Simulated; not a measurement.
# Bands of HfS₂ on SnS₂, by sheet

One sheet of HfS₂ on one of SnS₂, each strained by 0.5 % to share one cell. The atoms are relaxed. Colours show on which sheet each state lies. Computed with PBE (a plane-wave cutoff of 420 eV and 12 × 12 × 1 k-points). Zero is the highest filled state on the path.

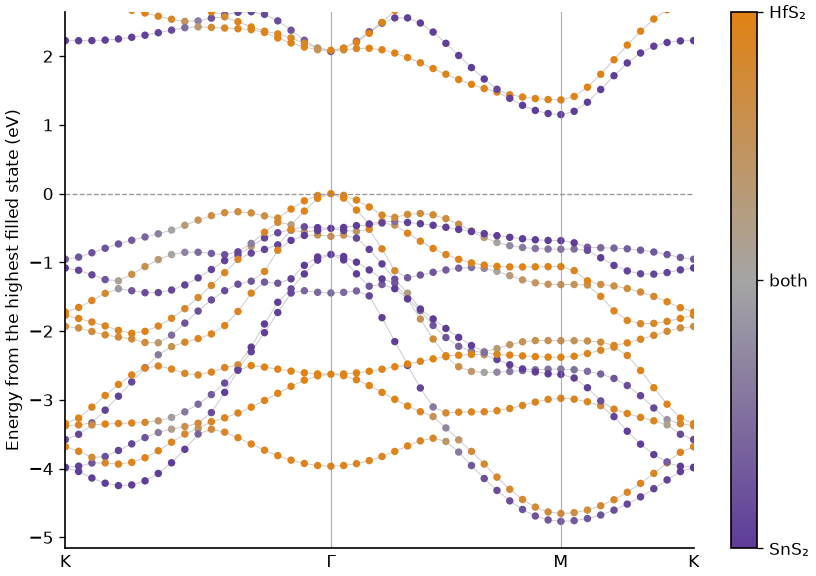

The highest filled state on the path, at Γ, lies mostly on HfS₂; the lowest empty one, at M, lies mostly on SnS₂. The gap between them is 1.15 eV, which PBE as a rule makes too small. The edges lie on different sheets, which makes the line-up type II. The functional's gap error differs between the two materials, which can move close edges past each other. In this stacking the facing S atoms sit right on top of each other, which isn't how such sheets settle by themselves. Spin–orbit coupling is left out; a second run with it takes the gap on the mesh from 1.15 to 1.09 eV.

Measured cost: 18 s on 8 threads of Arm Neoverse N1, shared host (SCF, states at listed k-points, fields at the nuclei and DOS, PBE, HfSnS4, 6 atoms, k-mesh 12×12×1, cutoff 420 eV).
